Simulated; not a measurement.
# Converging the field response of a SrHfO3 (001), SrO faces film

Which settings does the induced dipole of a SrHfO3 (001), SrO faces film need, and which can be cut?

Main program and level: unnamed code; plane-wave DFT, PBE, built-in PAW, in the first sound run; inputs show where later runs differ.

### 1. Set-up

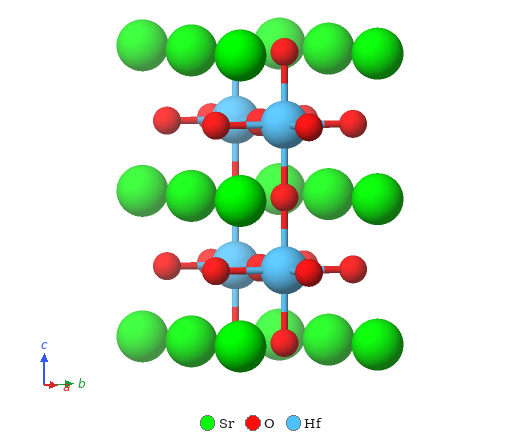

The starting structure, seen from the side, with the c axis up (strontium green, oxygen red, hafnium blue). 2×1×1 cells are drawn. Some periodic images of atoms are drawn too.

The cell holds 12 atoms: 3 Sr, 7 O and 2 Hf. Its edges and angles: a = 4.080 Å, b = 4.080 Å, c = 26.160 Å, α = 90.0°, β = 90.0°, γ = 90.0°. It derives from SrHfO3 (perovskite SrHfO3). Vacuum lies along c.

### 2. Run, setting first choice

The first choice: the default cutoff of 420 eV, a 6×6×1 mesh, 18 Å of vacuum, 0.1 V/Å and a tight threshold. Each later run changes one input against this one; other functionals and files bring their own cutoffs.

The input, input.yaml:

```yaml
crystal:
  lattice:
    - [4.08, 0.0, 0.0]
    - [0.0, 4.08, 0.0]
    - [0.0, 0.0, 26.16]
  atoms:
    - { symbol: Sr, position: [0.0, 0.0, 0.3440366972] }
    - { symbol: O, position: [0.5, 0.5, 0.3440366972] }
    - { symbol: Hf, position: [0.5, 0.5, 0.4220183486] }
    - { symbol: O, position: [0.0, 0.5, 0.4220183486] }
    - { symbol: O, position: [0.5, 0.0, 0.4220183486] }
    - { symbol: Sr, position: [0.0, 0.0, 0.5] }
    - { symbol: O, position: [0.5, 0.5, 0.5] }
    - { symbol: Hf, position: [0.5, 0.5, 0.5779816514] }
    - { symbol: O, position: [0.0, 0.5, 0.5779816514] }
    - { symbol: O, position: [0.5, 0.0, 0.5779816514] }
    - { symbol: Sr, position: [0.0, 0.0, 0.6559633028] }
    - { symbol: O, position: [0.5, 0.5, 0.6559633028] }
kpoints:
  mp_grid: { grid: [6, 6, 1] }
hamiltonian:
  xc: pbe
scf:
  occupations: { method: fixed }
  convergence: { dr2_threshold: 1.0e-10 }
efield:
  axis: 3
  dipole_correction: true
  ramp_position: 0.97
  ramp_width: 0.06
  amplitude: 0.1
output:
  write_potential: true
  write_density: true
  volumetric_format: npy
```

Command:

```sh
$ dft run input.yaml --threads 2 --pin off --max-ram 3072MiB --backend cpu --events-out ev --progress --plain --runs-dir out
```

Numbers of over 12 decimals in the logs are rounded to 6 here.

Log:

```text
Engine: dft, x86_64-unknown-linux-gnu
Pseudopotentials: kind: paw
Pseudopotential: Sr, paw, valence charge 10, recommended cutoff 420 eV (normal), Sr.paw
Pseudopotential: O, paw, valence charge 6, recommended cutoff 420 eV (normal), O.paw
Pseudopotential: Hf, paw, valence charge 26, recommended cutoff 420 eV (normal), Hf.paw
Functional definition: PBE
  parameter kappa = 0.804
  parameter beta = 0.066725
  exchange = pbe_x(kappa = kappa, mu = beta*pi^2/3)
  correlation = pbe_c(beta = beta)
Crystal: 12 atoms, lattice volume = 435.470 Å³
Basis set: ecut = 420 eV, 8519 PW (Γ)
Bands: 75, of which v1, the nominal top of the filled ones, is band 62 counted from 1 (61 counted from 0)
Symmetry: 8 space group operations
k-points: 10 of 36
Non-local potential: Sr, projectors of the file, l = 0: 3, l = 1: 2, l = 2: 2
Non-local potential: O, projectors of the file, l = 0: 2, l = 1: 2, l = 2: 1
Non-local potential: Hf, projectors of the file, l = 0: 3, l = 1: 2, l = 2: 2, l = 3: 3
PAW form: soft (Blöchl's): semilocal exchange-correlation on the pseudo side does not see the compensation charge
PAW one-centre angular grid: Sr, 110 points (default); XC on 64 Gauss nodes
PAW one-centre angular grid: O, 110 points (default); XC on 64 Gauss nodes
PAW one-centre angular grid: Hf, 590 points (default); XC on 64 Gauss nodes
Initial density: superposition of atomic densities (neutral atoms: chi_scale 0, normalization atom, screened)
Initial wavefunctions: pseudopotential atomic-orbital guess
Functional: x = pbe(κ = 0.804, μ = 0.219515), c = pbe(β = 0.066725)
SCF iter   1: F=—  HF=-46082.368984 eV  |F-HF|=—  |Δ(HF+E_count)|=         —  Δρ=1.02e-1  dr2=5.44e1  ethr=3.10e-3  p=0.107 e·Å  D=4.46e-2 V/Å  ΔV_dip=-1.17 eV  dr2_dipole=2.19e-3  V_vac-E_F(+/−)=12.83/11.60 eV  ⟨swp⟩=6.7  Hψ=2940  notcnv=0  defer=90
efield: sawtooth ramp at fractional position 0.9700 (set: `efield.ramp_position`, or a place that a band, a saddle search or an elastic batch's reference lends), width 0.0600; the density the first Hamiltonian is built on has a dipole p = 0.107 e·Å; the dipole correction subtracts the counter field D = 4.46e-2 V/Å, which shifts the + side's vacuum level by -1.17 eV against the − side's; the planar-averaged density in the ramp window peaks in size at 8.3e-7 e/Å³
preconditioner: auto → Resta (q_TF=auto, 2.213 Å⁻¹)  ε∞=2.2  [insulator: Δε(μ)=6.518 eV  Ē_g=17.386 eV  n_scr=82 (ndim 8)  ℏωp=19.0 eV  f_vac=0.536  ε∞_Penn≈2.2  vacuum switching on, ρ_ref=2.2e-2 e/Å³]
SCF iter   2: F=—  HF=-46068.314482 eV  |F-HF|=—  |Δ(HF+E_count)|=    1.41e1  Δρ=5.63e-2  dr2=7.62e0  ethr=3.10e-3  p=0.079 e·Å  D=3.26e-2 V/Å  ΔV_dip=-0.85 eV  dr2_dipole=3.71e-4  V_vac-E_F(+/−)=5.68/4.14 eV  ⟨swp⟩=4.7  Hψ=1808  notcnv=0  defer=102  κ⁻¹=1.0e0(r=1)
SCF iter   3: F=—  HF=-46066.667207 eV  |F-HF|=—  |Δ(HF+E_count)|=    1.65e0  Δρ=1.54e-2  dr2=1.22e0  ethr=3.10e-3  p=0.087 e·Å  D=3.62e-2 V/Å  ΔV_dip=-0.95 eV  dr2_dipole=1.52e-4  V_vac-E_F(+/−)=5.54/4.09 eV  ⟨swp⟩=2.9  Hψ=1437  notcnv=0  defer=102  κ⁻¹=1.6e-2(r=2)
SCF iter   4: F=—  HF=-46066.452461 eV  |F-HF|=—  |Δ(HF+E_count)|=   2.15e-1  Δρ=9.56e-3  dr2=2.66e-1  ethr=9.83e-4  p=0.080 e·Å  D=3.30e-2 V/Å  ΔV_dip=-0.86 eV  dr2_dipole=7.01e-5  V_vac-E_F(+/−)=4.46/2.93 eV  ⟨swp⟩=3.0  Hψ=1051  notcnv=0  defer=107  κ⁻¹=8.7e-3(r=3)
SCF iter   5: F=—  HF=-46066.422710 eV  |F-HF|=—  |Δ(HF+E_count)|=   2.98e-2  Δρ=2.39e-3  dr2=1.69e-2  ethr=2.15e-4  p=0.082 e·Å  D=3.42e-2 V/Å  ΔV_dip=-0.89 eV  dr2_dipole=1.93e-5  V_vac-E_F(+/−)=3.97/2.47 eV  ⟨swp⟩=3.5  Hψ=1129  notcnv=0  defer=110  κ⁻¹=5.6e-4(r=4)
SCF iter   6: F=—  HF=-46066.426976 eV  |F-HF|=—  |Δ(HF+E_count)|=   4.27e-3  Δρ=8.82e-4  dr2=3.72e-3  ethr=1.36e-5  p=0.086 e·Å  D=3.57e-2 V/Å  ΔV_dip=-0.93 eV  dr2_dipole=6.45e-6  V_vac-E_F(+/−)=4.06/2.60 eV  ⟨swp⟩=3.4  Hψ=1407  notcnv=0  defer=110  κ⁻¹=4.3e-5(r=5)
SCF iter   7: F=—  HF=-46066.427602 eV  |F-HF|=—  |Δ(HF+E_count)|=   6.26e-4  Δρ=4.64e-4  dr2=8.42e-4  ethr=3.00e-6  p=0.085 e·Å  D=3.51e-2 V/Å  ΔV_dip=-0.92 eV  dr2_dipole=2.43e-6  V_vac-E_F(+/−)=3.97/2.49 eV  ⟨swp⟩=3.7  Hψ=1229  notcnv=0  defer=110  κ⁻¹=7.7e-6(r=6)
SCF iter   8: F=—  HF=-46066.427648 eV  |F-HF|=—  |Δ(HF+E_count)|=   4.53e-5  Δρ=1.22e-4  dr2=6.12e-5  ethr=6.79e-7  p=0.085 e·Å  D=3.54e-2 V/Å  ΔV_dip=-0.93 eV  dr2_dipole=5.93e-8  V_vac-E_F(+/−)=3.99/2.52 eV  ⟨swp⟩=2.2  Hψ=1097  notcnv=0  defer=110  κ⁻¹=8.6e-7(r=7)
SCF iter   9: F=—  HF=-46066.427665 eV  |F-HF|=—  |Δ(HF+E_count)|=   1.69e-5  Δρ=5.10e-5  dr2=8.39e-6  ethr=4.94e-8  p=0.085 e·Å  D=3.55e-2 V/Å  ΔV_dip=-0.93 eV  dr2_dipole=5.25e-9  V_vac-E_F(+/−)=4.00/2.53 eV  ⟨swp⟩=2.0  Hψ=1303  notcnv=0  defer=109  κ⁻¹=1.2e-7(r=8)
SCF iter  10: F=—  HF=-46066.427987 eV  |F-HF|=—  |Δ(HF+E_count)|=   3.22e-4  Δρ=2.67e-5  dr2=3.47e-6  ethr=6.76e-9  p=0.085 e·Å  D=3.55e-2 V/Å  ΔV_dip=-0.93 eV  dr2_dipole=5.48e-9  V_vac-E_F(+/−)=4.00/2.53 eV  ⟨swp⟩=2.1  Hψ=998  notcnv=0  defer=107  κ⁻¹=1.6e-7(r=8)
SCF iter  11: F=—  HF=-46066.427988 eV  |F-HF|=—  |Δ(HF+E_count)|=   6.96e-7  Δρ=6.72e-6  dr2=1.46e-7  ethr=2.80e-9  p=0.085 e·Å  D=3.55e-2 V/Å  ΔV_dip=-0.93 eV  dr2_dipole=6.06e-11  V_vac-E_F(+/−)=3.99/2.53 eV  ⟨swp⟩=2.0  Hψ=1053  notcnv=0  defer=107  κ⁻¹=1.5e-7(r=8)
SCF iter  12: F=—  HF=-46066.427988 eV  |F-HF|=—  |Δ(HF+E_count)|=  3.13e-10  Δρ=2.57e-6  dr2=2.08e-8  ethr=1.18e-10  p=0.085 e·Å  D=3.55e-2 V/Å  ΔV_dip=-0.93 eV  dr2_dipole=5.53e-11  V_vac-E_F(+/−)=3.99/2.53 eV  ⟨swp⟩=2.0  Hψ=1302  notcnv=0  defer=107  κ⁻¹=1.6e-7(r=8)
SCF iter  13: F=—  HF=-46066.427988 eV  |F-HF|=—  |Δ(HF+E_count)|=   1.32e-8  Δρ=1.04e-6  dr2=3.51e-9  ethr=1.68e-11  p=0.085 e·Å  D=3.55e-2 V/Å  ΔV_dip=-0.93 eV  dr2_dipole=1.58e-11  V_vac-E_F(+/−)=3.99/2.53 eV  ⟨swp⟩=2.0  Hψ=1303  notcnv=0  defer=107  κ⁻¹=4.8e-7(r=8)
SCF iter  14: F=—  HF=-46066.427988 eV  |F-HF|=—  |Δ(HF+E_count)|=  7.79e-10  Δρ=5.46e-7  dr2=7.95e-10  ethr=2.83e-12  p=0.085 e·Å  D=3.55e-2 V/Å  ΔV_dip=-0.93 eV  dr2_dipole=2.53e-13  V_vac-E_F(+/−)=3.99/2.53 eV  ⟨swp⟩=2.0  Hψ=1252  notcnv=0  defer=107  κ⁻¹=1.8e-7(r=8)
SCF iter  15: F=—  HF=-46066.427988 eV  |F-HF|=—  |Δ(HF+E_count)|=   1.35e-9  Δρ=3.48e-7  dr2=3.69e-10  ethr=1.00e-12  p=0.085 e·Å  D=3.55e-2 V/Å  ΔV_dip=-0.93 eV  dr2_dipole=7.54e-15  V_vac-E_F(+/−)=3.99/2.53 eV  ⟨swp⟩=2.0  Hψ=1302  notcnv=0  defer=107  κ⁻¹=5.3e-7(r=8)
SCF iter  16: F=-46066.427988 eV  HF=-46066.427988 eV  |F-HF|=1.02e-10  |Δ(HF+E_count)|=  1.53e-10  Δρ=8.47e-8  dr2=2.25e-11  ethr=1.00e-12  p=0.085 e·Å  D=3.55e-2 V/Å  ΔV_dip=-0.93 eV  dr2_dipole=2.10e-15  V_vac-E_F(+/−)=3.99/2.53 eV  ⟨swp⟩=21.5  Hψ=5044  notcnv=0
SCF 1 converged in 16 iterations: F = -46066.427988 eV  dr2 = 2.25e-11
  greatest PAW one-centre occupation: 0.999 electrons in one spin orbital (limit 2), on the Hf atom at site 2 (counted from 0), in its partial waves of l = 0
WARN: The output density's exchange-correlation potential varies sharply where the density is thin. Do not read a vacuum level from v_tot or v_xc, or from such a field of the output density. On a cell that repeats whose density bears no net charge and no dipole along the vacuum's axis use v_es (v_loc + v_h of the components); under efield.dipole_correction with no amplitude use v_es + v_field, which holds any externa [...]
SCF converged after 16 iterations
Stability not checked: this state was not tested for a lower state beside it, because the mixer in use, unlike msr1, does not test its closes by its own steps (another_mixer; see scf.mixing.algorithm and scf.lower_state_search)
Free energy (F): -46066.427988 eV
Harris-Foulkes:  -46066.427988 eV  (|F-HF|=1.02e-10)
Internal energy: -46066.427988 eV  (E = F + TS)
E sigma→0 (E₀):  -46066.427988 eV
Fermi energy:    2.212091 eV
Dipole field:    D = 0.035508 V/Å  (p = 0.085453 e·Å, saw-weighted, corrected)
Work function:   not extracted (applied field tilts the vacuum); planar V_es + V_field profile in the machine report
Levels:          The Fermi level and band energies are counted from a zero that moves with the ramp; work functions are not
--- Per-component energies (eV) ---
  E_band       = -1339.153275
  E_kinetic    = 2809.477266
  E_local      = -171409.048921  (includes V_loc(G=0)·N_el)
  E_nonlocal   = -1542.958413
  E_hartree    = 84009.347129
  E_xc         = -1641.894827
  E_vxc        = -1684.338754  (∫ρ·V_xc dr)
  E_paw        = -23048.462344  (= ΣΔE_a)
  E_vpaw       = 2469.009772  (= ΣTr[D̂ρ^β])
  E_aug_tail   = 0.017222  (compensation charges beyond the density's cutoff)
  E_efield     = -0.007028  (sawtooth field / dipole correction)
  E_vefield    = -0.005511  (∫n·V_field dr)
  E_ewald      = 64757.101928
  E_smearing   = -0.000000  (= −TS)
  E_closure    = -0.000000  (closes the sum)
  Σ components = -46066.427988   (vs F -46066.427988, Δ=0.00e0)
--- Band table (eV; the first three rows and the last of 10) ---
  k-point 0: bands = [... 58 lower, 1.9614, 1.9614, 2.1419, 2.1419, 4.1823, 4.6454, 5.3468, 6.2505, ... 9 higher]
  k-point 1: bands = [... 58 lower, 1.6767, 1.8443, 2.0666, 2.0943, 4.4116, 4.8709, 5.6012, 6.5796, ... 9 higher]
  k-point 2: bands = [... 58 lower, 1.6953, 1.9622, 2.0145, 2.0937, 5.0587, 5.5006, 6.3256, 6.9657, ... 9 higher]
  k-point 9: bands = [... 58 lower, 2.1199, 2.1525, 2.1525, 2.2121, 6.9572, 6.9572, 7.1986, 7.1986, ... 9 higher]
```

Wall time 49 s (2 threads of Intel Xeon at 2.10GHz (Emerald Rapids), shared host); peak memory 0.89 GiB.

Numbers from this step:

- gap on the k-mesh: 1.970 eV
- dipole along the normal: 0.08545 e·Å
- equivalent conductor thickness p/(ε₀AE): 9.289 Å

Running mean over 4.08 Å of the planar mean, with the applied field; the ramp of the sawtooth is left out. The electron's electrostatic potential energy less the highest filled level by z:

```csv
z (Å),electron's electrostatic potential energy less the highest filled level (eV)
4,2.85
5,2.93
6,2.85
7,0.495
8,-1.63
9,-3.63
10,-5.52
11,-5.54
12,-5.49
13,-5.46
14,-5.44
15,-5.45
16,-5.44
17,-4.01
18,-1.52
19,0.183
20,3.24
21,3.60
22,3.72
23,3.82
```

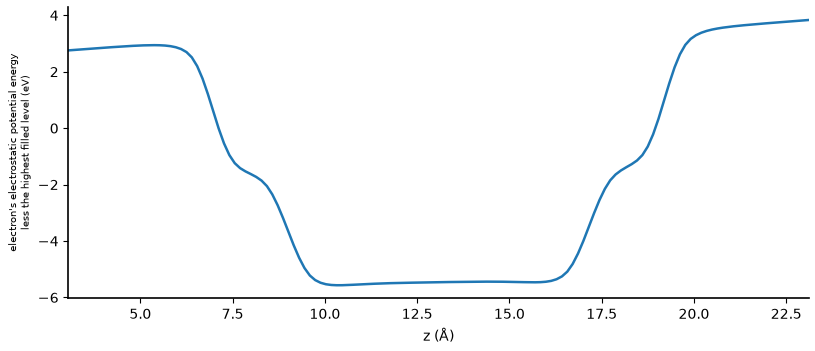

Electron's electrostatic potential energy less the highest filled level, plotted against z.

The dipole corresponds to a conductor 9.289 Å thick.

### 3. Single point, box 26.2 Å

Edit input.yaml of step 2 so:

```diff
@@ -31,2 +31,4 @@
   amplitude: 0.1
+basis:
+  ecutwfc: "250 eV"
 output:
```

Log:

```text
Warning: basis.ecutwfc = 250 eV is below the records' recommended 420 eV, and the density's cutoff is lower with it unless basis.ecutrho_ratio is high enough to keep the records' density cutoff: compare with a run at a higher cutoff
[...]
k-point 0: bands = [... 58 lower, 1.8736, 1.9015, 2.0236, 2.0236, 4.1274, 4.5953, 5.1060, 6.1354, ... 9 higher]
  k-point 1: bands = [... 58 lower, 1.6433, 1.7550, 1.9517, 2.0559, 4.3589, 4.8225, 5.3602, 6.3862, ... 9 higher]
  k-point 2: bands = [... 58 lower, 1.6283, 1.8746, 1.9865, 2.0552, 5.0138, 5.4595, 6.0890, 6.9335, ... 9 higher]
  k-point 9: bands = [... 58 lower, 2.0600, 2.1060, 2.1060, 2.1540, 6.9271, 6.9271, 7.1657, 7.1657, ... 9 higher]
[key lines of the parts left out:]
SCF converged after 15 iterations
Free energy (F): -46051.742634 eV
Fermi energy:    2.153969 eV
Dipole field:    D = 0.035659 V/Å  (p = 0.085816 e·Å, saw-weighted, corrected)
```

Run time: 18 s. Hardware: 2 threads; peak memory 0.55 GiB.

The dipole corresponds to a conductor 9.328 Å thick, +0.42 % from the first choice, at 0.34 times its CPU time.

### 4. Run, box 26.2 Å

Edit input.yaml of step 3 so:

```diff
@@ -32,3 +32,3 @@
 basis:
-  ecutwfc: "250 eV"
+  ecutwfc: "330 eV"
 output:
```

Log:

```text
[...]
Crystal: 12 atoms, lattice volume = 435.470 Å³
Basis set: ecut = 330 eV, 5901 PW (Γ)
Bands: 75, of which v1, the nominal top of the filled ones, is band 62 counted from 1 (61 counted from 0)
Symmetry: 8 space group operations
k-points: 10 of 36
[...]
k-point 0: bands = [... 58 lower, 1.9519, 1.9519, 2.1271, 2.1271, 4.1820, 4.6445, 5.2927, 6.2455, ... 9 higher]
  k-point 1: bands = [... 58 lower, 1.6744, 1.8359, 2.0570, 2.0882, 4.4120, 4.8708, 5.5468, 6.5422, ... 9 higher]
  k-point 2: bands = [... 58 lower, 1.6893, 1.9571, 2.0106, 2.0897, 5.0596, 5.5008, 6.2729, 6.9621, ... 9 higher]
  k-point 9: bands = [... 58 lower, 2.1225, 2.1523, 2.1523, 2.2152, 6.9559, 6.9559, 7.1972, 7.1972, ... 9 higher]
[key lines of the parts left out:]
SCF converged after 15 iterations
Free energy (F): -46065.207254 eV
Fermi energy:    2.215161 eV
Dipole field:    D = 0.035495 V/Å  (p = 0.085420 e·Å, saw-weighted, corrected)
```

Wall time 31 s (2 threads); peak memory 0.7 GiB.

The dipole corresponds to a conductor 9.285 Å thick, -0.04 % from the first choice, at 0.67 times its CPU time.

### 5. Single point, box 26.2 Å (run 2)

Edit input.yaml of step 4 so:

```diff
@@ -32,3 +32,3 @@
 basis:
-  ecutwfc: "330 eV"
+  ecutwfc: "600 eV"
 output:
```

Log:

```text
[...]
Crystal: 12 atoms, lattice volume = 435.470 Å³
Basis set: ecut = 600 eV, 14525 PW (Γ)
Bands: 75, of which v1, the nominal top of the filled ones, is band 62 counted from 1 (61 counted from 0)
Symmetry: 8 space group operations
k-points: 10 of 36
[...]
k-point 0: bands = [... 58 lower, 1.9613, 1.9613, 2.1419, 2.1419, 4.1874, 4.6492, 5.3526, 6.2514, ... 9 higher]
  k-point 1: bands = [... 58 lower, 1.6772, 1.8440, 2.0665, 2.0949, 4.4167, 4.8747, 5.6070, 6.5863, ... 9 higher]
  k-point 2: bands = [... 58 lower, 1.6948, 1.9620, 2.0151, 2.0941, 5.0633, 5.5041, 6.3314, 6.9675, ... 9 higher]
  k-point 9: bands = [... 58 lower, 2.1209, 2.1533, 2.1533, 2.2131, 6.9580, 6.9580, 7.1994, 7.1994, ... 9 higher]
[key lines of the parts left out:]
SCF converged after 16 iterations
Free energy (F): -46066.474034 eV
Fermi energy:    2.213052 eV
Dipole field:    D = 0.035495 V/Å  (p = 0.085422 e·Å, saw-weighted, corrected)
```

Run time: 92 s. Hardware: 2 threads; peak memory 1.3 GiB.

The dipole corresponds to a conductor 9.286 Å thick, -0.04 % from the first choice, at 1.9 times its CPU time.

### 6. Run, box 26.2 Å (run 2)

Edit input.yaml of step 5 so:

```diff
@@ -19,3 +19,3 @@
 kpoints:
-  mp_grid: { grid: [6, 6, 1] }
+  mp_grid: { grid: [1, 1, 1] }
 hamiltonian:
@@ -31,4 +31,2 @@
   amplitude: 0.1
-basis:
-  ecutwfc: "600 eV"
 output:
```

Log:

```text
[...]
Crystal: 12 atoms, lattice volume = 435.470 Å³
Basis set: ecut = 420 eV, 8519 PW (Γ)
Bands: 75, of which v1, the nominal top of the filled ones, is band 62 counted from 1 (61 counted from 0)
Symmetry: 8 space group operations
k-points: 1
[...]
Internal energy: -46046.953149 eV  (E = F + TS)
E sigma→0 (E₀):  -46046.953149 eV
Fermi energy:    2.459436 eV
Dipole field:    D = 0.043457 V/Å  (p = 0.104582 e·Å, saw-weighted, corrected)
Work function:   not extracted (applied field tilts the vacuum); planar V_es + V_field profile in the machine report
[...]
--- Band table (eV) ---
  k-point 0: bands = [... 58 lower, 2.3521, 2.3521, 2.4594, 2.4594, 4.1182, 4.4330, 5.5029, 5.5337, ... 9 higher]
[key lines of the parts left out:]
SCF converged after 17 iterations
Free energy (F): -46046.953149 eV
```

Run time: 12 s. Hardware: 2 threads; peak memory 0.46 GiB; 11 s of CPU time.

The dipole corresponds to a conductor 11.368 Å thick, +22.39 % from the first choice, at 0.14 times its CPU time.

### 7. Run, box 26.2 Å (run 3)

Edit input.yaml of step 6 so:

```diff
@@ -19,3 +19,3 @@
 kpoints:
-  mp_grid: { grid: [1, 1, 1] }
+  mp_grid: { grid: [2, 2, 1] }
 hamiltonian:
```

Log:

```text
[...]
Crystal: 12 atoms, lattice volume = 435.470 Å³
Basis set: ecut = 420 eV, 8519 PW (Γ)
Bands: 75, of which v1, the nominal top of the filled ones, is band 62 counted from 1 (61 counted from 0)
Symmetry: 8 space group operations
k-points: 3 of 4
[...]
Work function:   not extracted (applied field tilts the vacuum); planar V_es + V_field profile in the machine report
[...]
--- Band table (eV) ---
  k-point 0: bands = [... 58 lower, 1.9995, 1.9995, 2.1662, 2.1662, 4.1781, 4.6257, 5.3504, 6.1900, ... 9 higher]
  k-point 1: bands = [... 58 lower, 1.6701, 1.9400, 2.0115, 2.1208, 5.8231, 6.1854, 6.3126, 6.6943, ... 9 higher]
  k-point 2: bands = [... 58 lower, 2.1444, 2.1444, 2.1714, 2.2596, 6.9500, 6.9500, 7.1789, 7.1789, ... 9 higher]
[key lines of the parts left out:]
SCF converged after 16 iterations
Free energy (F): -46065.672962 eV
Fermi energy:    2.259612 eV
Dipole field:    D = 0.036460 V/Å  (p = 0.087744 e·Å, saw-weighted, corrected)
```

Wall time 20 s (2 threads); peak memory 0.72 GiB; 29 s of CPU time.

The dipole corresponds to a conductor 9.538 Å thick, +2.68 % from the first choice, at 0.36 times its CPU time.

### 8. Run, box 26.2 Å (run 4)

Edit input.yaml of step 7 so:

```diff
@@ -19,3 +19,3 @@
 kpoints:
-  mp_grid: { grid: [2, 2, 1] }
+  mp_grid: { grid: [3, 3, 1] }
 hamiltonian:
```

Log:

```text
[...]
Crystal: 12 atoms, lattice volume = 435.470 Å³
Basis set: ecut = 420 eV, 8519 PW (Γ)
Bands: 75, of which v1, the nominal top of the filled ones, is band 62 counted from 1 (61 counted from 0)
Symmetry: 8 space group operations
k-points: 3 of 9
[...]
Work function:   not extracted (applied field tilts the vacuum); planar V_es + V_field profile in the machine report
[...]
--- Band table (eV) ---
  k-point 0: bands = [... 58 lower, 1.9710, 1.9710, 2.1494, 2.1494, 4.1816, 4.6436, 5.3461, 6.2430, ... 9 higher]
  k-point 1: bands = [... 58 lower, 1.7030, 1.9687, 2.0171, 2.0926, 5.0581, 5.4988, 6.3249, 6.9648, ... 9 higher]
  k-point 2: bands = [... 58 lower, 1.8626, 1.8903, 2.0277, 2.0904, 5.8043, 6.1910, 7.1401, 7.2416, ... 9 higher]
[key lines of the parts left out:]
SCF converged after 16 iterations
Free energy (F): -46066.343734 eV
Fermi energy:    2.149393 eV
Dipole field:    D = 0.035594 V/Å  (p = 0.085659 e·Å, saw-weighted, corrected)
```

It took 14 s on 2 threads; peak memory 0.69 GiB; 23 s of CPU time.

The dipole corresponds to a conductor 9.311 Å thick, +0.24 % from the first choice, at 0.28 times its CPU time.

(Part 1 of 3 ends here.)

[Logs are printed without paths, hosts, clocks, repeated set-up lines and the standing remarks that a program may print on its own settings, such as how far it seeks lower states.]

[Hosts, paths, dates, database ids (printed as entryN), source tags and the programs' standing remarks are cut or masked in the printed files.]

[Maps of the electrostatic potential energy from the program leave out the sawtooth potential of an applied field or a dipole correction, so their vacuum need not be flat; planar profiles and work functions include it.]
